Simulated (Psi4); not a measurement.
# CH5Sb (SMILES [CH3][SbH2]) at TPSS/def2-TZVPD (density fitting with def2-universal-jkfit, core potential, sweep point 3)

Aim: the vertical ionisation energy of CH5Sb at TPSS/def2-TZVPD (density fitting with def2-universal-jkfit, core potential, sweep point 3), from 2 runs. 

Program for the calculation: Psi4 1.11.

3 further runs of the same task are left out: 3 that didn't finish.

### Step 1. The molecule

The species is CH5Sb (7 atoms), meant as a singlet with charge 0. SMILES: `[CH3][SbH2]`. The coordinates come from a PBE0-D4/def2-TZVP relaxation.

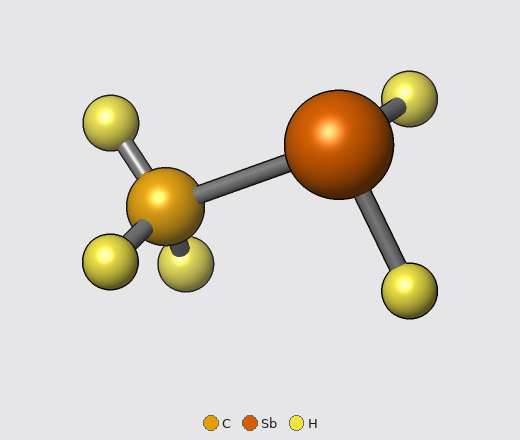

The structure, seen from a chosen angle (carbon amber, antimony orange, hydrogen yellow).

### Step 2. A single-point energy at TPSS/def2-TZVPD (density fitting with def2-universal-jkfit, core potential, sweep point 3)

Input file job.in:

```
memory 1600 mb

molecule {
  C     -0.610500    -0.478700    -0.404800
  Sb     0.668300     0.179800     1.208900
  H     -0.439300    -1.541500    -0.574800
  H     -1.649200    -0.331800    -0.109300
  H     -0.405800     0.077200    -1.317100
  H      0.411600     1.843100     0.900200
  H      2.086100     0.183800     0.251100
  symmetry c1
}

set basis def2-TZVPD
set puream true
set scf_type df
set dft_radial_points 99
set dft_spherical_points 590
set df_basis_scf def2-universal-jkfit

energy_value, wavefunction = energy('tpss', return_wfn=True)
```

Started as:

```console
$ psi4 -i job.in -o job.out -n 1
```

job.out:

```text
[...]
    !!!  WARNING: ECP capability is in beta. Please check occupations closely.  !!!
[...]
  Running in c1 symmetry.
[...]
  Nuclear repulsion =   74.458624455625852
[...]
  Multiplicity = 1
[...]
  Nalpha       = 17
  Nbeta        = 17
[...]
    Number of basis functions: 138
[...]
   @DF-RKS iter   1:  -280.61666930980249   -9.87792e-01   8.52332e-03 DIIS/ADIIS
[...]
   @DF-RKS iter   9:  -281.28310626006828   -1.72122e-07   8.86628e-07 DIIS
[...]
    Orbital Energies [Eh]
    ---------------------
    Doubly Occupied:
       1A     -9.987971     2A     -5.521133     3A     -3.781024
       4A     -3.780690     5A     -3.775552     6A     -1.201298
       7A     -1.200974     8A     -1.196796     9A     -1.196543
      10A     -1.194244    11A     -0.650263    12A     -0.505605
      13A     -0.376372    14A     -0.374959    15A     -0.299986
      16A     -0.285759    17A     -0.225642
[...]
  @DF-RKS Final Energy:  -281.28310626006828
   => Energetics <=
    Nuclear Repulsion Energy =             74.4586244556258521
    One-Electron Energy =                -622.2647291180417142
    Two-Electron Energy =                 293.0899140497226654
    DFT Exchange-Correlation Energy =     -26.5669156473750050
    Empirical Dispersion Energy =           0.0000000000000000
    VV10 Nonlocal Energy =                  0.0000000000000000
    Total Energy =                       -281.2831062600682799
[...]
 Multipole Moments:
 ------------------------------------------------------------------------------------
     Multipole            Electronic (a.u.)      Nuclear  (a.u.)        Total (a.u.)
 ------------------------------------------------------------------------------------
 L = 1.  Multiply by 2.5417464519 to convert [e a0] to [Debye]
 Dipole X            :         11.8745169          -12.0929757           -0.2184588
 Dipole Y            :          4.5635852           -4.7347829           -0.1711977
 Dipole Z            :         18.9432127          -19.0693531           -0.1261403
 Magnitude           :                                                    0.3048677
[...]
```

It took 32 s on 1 thread of Intel Xeon 6975P-C (Granite Rapids), shared host; peak memory 1.2 GiB.

### Step 3. The doublet cation, same level

Input file input.inp:

```
memory 1600 mb

molecule {
  1 2
  C     -0.610500    -0.478700    -0.404800
  Sb     0.668300     0.179800     1.208900
  H     -0.439300    -1.541500    -0.574800
  H     -1.649200    -0.331800    -0.109300
  H     -0.405800     0.077200    -1.317100
  H      0.411600     1.843100     0.900200
  H      2.086100     0.183800     0.251100
  units angstrom
  symmetry c1
}

set {
  basis                def2-TZVPD
  reference            uks
  puream               true
  scf_type             df
  dft_radial_points    99
  dft_spherical_points 590
  df_basis_scf         def2-universal-jkfit
  maxiter              150
}

e, wfn = energy("tpss", return_wfn=True)
```

Started as:

```console
$ psi4 -i input.inp -o input.out -n 1
```

input.out:

```text
[...]
    !!!  WARNING: ECP capability is in beta. Please check occupations closely.  !!!
[...]
  Running in c1 symmetry.
[...]
  Nuclear repulsion =   74.458624455625852
[...]
  Multiplicity = 2
[...]
  Nalpha       = 17
  Nbeta        = 16
[...]
    Number of basis functions: 138
[...]
   @DF-UKS iter   1:  -280.45570042879183   -8.26823e-01   7.57831e-03 DIIS/ADIIS
[...]
   @DF-UKS iter  11:  -280.94553482719817   -2.09028e-08   1.93658e-07 DIIS
[...]
   @S^2 Observed:                7.523516979E-01
[...]
    Orbital Energies [Eh]
    ---------------------
    Alpha Occupied:
       1A    -10.218654     2A     -5.803050     3A     -4.064655
       4A     -4.059418     5A     -4.058984     6A     -1.483083
       7A     -1.482123     8A     -1.481861     9A     -1.477073
      10A     -1.476306    11A     -0.878411    12A     -0.761387
      13A     -0.595478    14A     -0.590755    15A     -0.538518
      16A     -0.525648    17A     -0.496973
    Alpha Virtual:
      18A     -0.259664    19A     -0.253095    20A     -0.194610
      21A     -0.134869    22A     -0.133169    23A     -0.108723
      24A     -0.105097    25A     -0.096888    26A     -0.095803
[...]
  @DF-UKS Final Energy:  -280.94553482719817
   => Energetics <=
    Nuclear Repulsion Energy =             74.4586244556258521
    One-Electron Energy =                -613.4848141321798494
    Two-Electron Energy =                 284.3709082850077721
    DFT Exchange-Correlation Energy =     -26.2902534356520050
    Empirical Dispersion Energy =           0.0000000000000000
    VV10 Nonlocal Energy =                  0.0000000000000000
    Total Energy =                       -280.9455348271981734
[...]
 Multipole Moments:
 ------------------------------------------------------------------------------------
     Multipole            Electronic (a.u.)      Nuclear  (a.u.)        Total (a.u.)
 ------------------------------------------------------------------------------------
 L = 1.  Multiply by 2.5417464519 to convert [e a0] to [Debye]
 Dipole X            :         11.7639669          -12.0929757           -0.3290088
 Dipole Y            :          4.5422094           -4.7347829           -0.1925735
 Dipole Z            :         18.7132373          -19.0693531           -0.3561157
 Magnitude           :                                                    0.5216797
[...]
```

Wall time 61 s (1 thread of Intel Xeon 6975P-C (Granite Rapids), shared host); peak memory 1.2 GiB.

### Step 4. Outcome

At TPSS/def2-TZVPD (density fitting with def2-universal-jkfit, core potential, sweep point 3):

| quantity | value |
| --- | --- |
| singlet CH5Sb: total energy | -281.28311 Eh |
| singlet CH5Sb: dipole moment | 0.77 D |
| singlet CH5Sb: HOMO energy | -6.14 eV |
| singlet CH5Sb: LUMO energy | -0.97 eV |
| singlet CH5Sb: HOMO–LUMO gap | 5.17 eV |
| doublet cation: total energy | -280.94553 Eh |
| doublet cation: HOMO energy (highest over α and β) | -13.52 eV |
| doublet cation: LUMO energy (lowest over α and β) | -12.22 eV |
| doublet cation: ⟨S²⟩ | 0.752 |
| vertical ionisation energy (to the doublet cation) | 9.186 eV |

What this shows: Removing an electron at fixed nuclei costs 9.19 eV (886 kJ/mol). −ε(HOMO) before ionisation, 6.14 eV, is 3.05 eV below this ionisation energy.
